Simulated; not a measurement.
# Se on Li(100): the work function

The potential energy of an electron, averaged over planes parallel to the surface, for a clean slab of Li(100) and one with Se on its upper face (PBE). Zero is each slab's Fermi level.

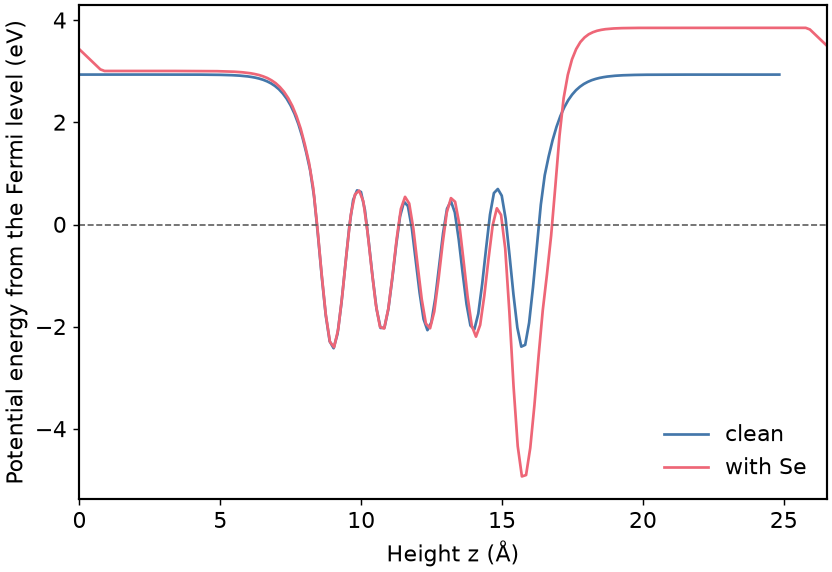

There is one Se atom to 24.4 Å² of surface. Se raises the work function of the covered face from 2.94 to 3.85 eV; the bare lower face of the same slab stays at 3.01 eV. A rise means that the layer carries a dipole with its negative end outwards, of 0.12 e Å for each adsorbate. The slopes at the cell's edges are the counter-step of the dipole correction.

Unless a measurement is named, the values are calculated.

What the underlying runs cost (PBE, cutoff 420 eV), all on 4 threads of Arm Neoverse N1, shared host:

| run | formula | atoms | k-mesh | wall time |
| --- | --- | --- | --- | --- |
| relaxation of atoms | Li | 5 | 9×9×1 | 7.6 s |
| relaxation of atoms and DOS | Li10Se | 22 | 5×5×1 | 8.4 min |
